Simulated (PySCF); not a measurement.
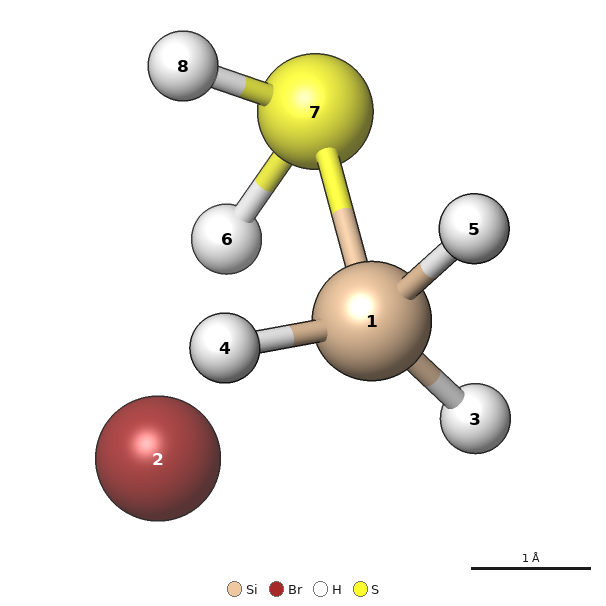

Figure made from data computed with PySCF.

The atoms are numbered. Geometry: start.

Give the bond lengths.

```
  bond  length (Å)
Si1–H3       1.446
Si1–H4       1.449
Si1–H5       1.474
Si1–S7       2.313
 H6–S7       1.489
 S7–H8       1.328
```

Time and hardware: the PBE0-D4/def2-SVP run behind this (8 atoms in its input) needed 2.3 min of wall time on 4 threads of Intel Xeon at 2.5 GHz. The host was shared with other jobs.
